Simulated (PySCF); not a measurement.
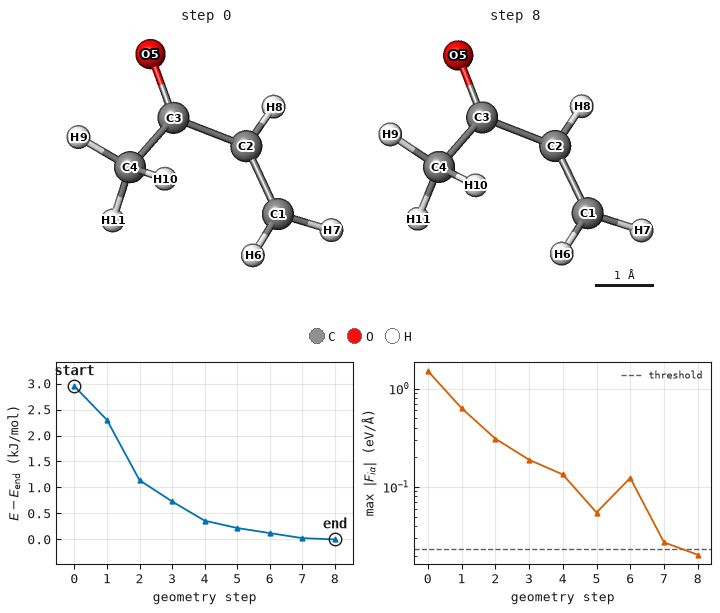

First and last geometry of a relaxation of C4H6O, with the history of the run. The picture is a ball-and-stick view, seen from a free direction.

The start comes from MMFF94s.

Method: PBE0-D3(BJ)/def2-SVP geometry optimisation, gas phase in PySCF 2.14.0, density-fitted response routines. 

### Read the history and describe the run.

It converged. The atom that moves furthest after the best rigid fit is H10 (0.13 Å). Largest moves by element: H 0.13 Å, O 0.04 Å, C 0.03 Å. Some distances before and after: C3–O5 1.230 → 1.212 Å, C1–H6 1.084 → 1.094 Å, C4–H10 1.093 → 1.100 Å, C1–H7 1.086 → 1.093 Å. Bond angles that change, for instance: H10–C4–H11 110.8° → 107.4°. The energy falls by 2.95 kJ/mol in 8 geometry steps. The largest force component goes from 1.5 to 0.02 eV/Å.

```csv
step,"E − E(0), kJ/mol","largest force component, eV/Å"
0,0.00,1.5110
1,-0.65,0.6327
2,-1.81,0.3099
3,-2.22,0.1889
4,-2.59,0.1337
5,-2.73,0.0549
6,-2.83,0.1235
7,-2.92,0.0273
8,-2.95,0.0204
```

The PBE0-D3(BJ)/def2-SVP geometry optimisation behind this (11 atoms in its input) took 44 s of wall time on one thread (processor not recorded).
